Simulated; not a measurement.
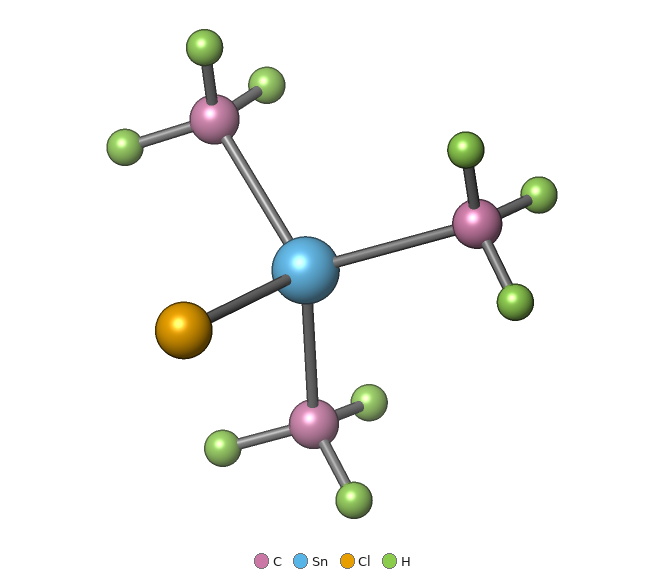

Computed geometry: PBE-D4/def2-SVP optimisation. No frequency run is at hand to confirm it as a minimum.

Draw it as a skeletal formula.

SMILES: [CH3][Sn]([CH3])([CH3])[Cl]

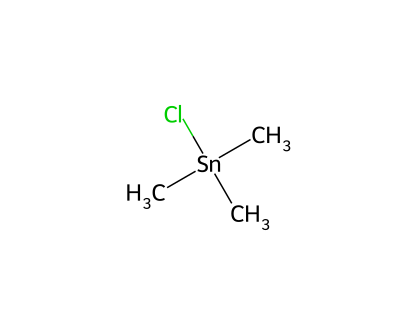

Cost: the run behind this (14 atoms in its input) took 24 s of wall time on 2 threads of AMD EPYC 7R13. The host was shared, so the time is rough. The program was a development build.
